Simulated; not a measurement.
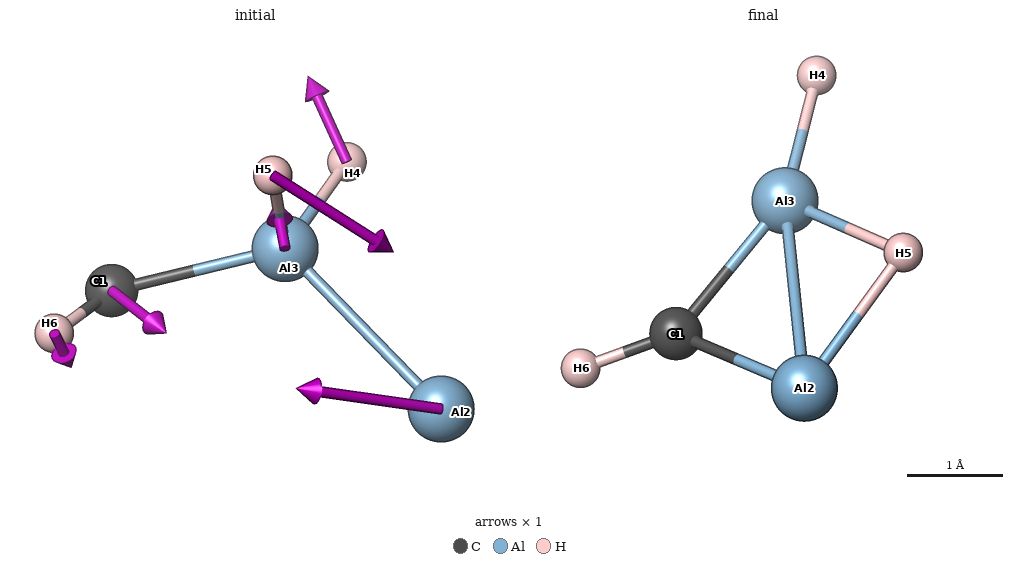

The structure of CH3Al2 (multiplicity 2) before (left) and after (right) a relaxation, at one scale. The purple arrows give the displacements, at their true length.

A ball-and-stick model, seen at a tilt.

The calculation used UKS PBE-D4/def2-SVP. (force threshold 0.03 eV/Å; at most 250 steps)

### What changed between the two?

The energy falls by 3.856 eV in 27 accepted moves (28 points after the start). The largest force component goes from 1.9 to 0.024 eV/Å. The line search rejected the trial step at point 26 of the run, counted from 0. The largest move after the best rigid fit is that of Al2, 1.72 Å. By element the largest moves are Al 1.72 Å, H 1.61 Å, C 0.97 Å. Among the contacts that change: C1–Al2 3.834 → 1.883 Å, Al2–H5 3.122 → 1.847 Å, Al3–H5 1.520 → 1.745 Å, Al2–Al3 2.420 → 2.568 Å. New bonds form, among them: C1–Al2 (3.83 → 1.88 Å). Among the angles between lasting bonds that change: C1–Al3–Al2 122.5° → 47.0°, Al2–Al3–H5 102.4° → 46.0°, Al2–Al3–H4 106.4° → 161.8°. The run took 44 s on 2 threads of Arm Neoverse V2 (shared host).
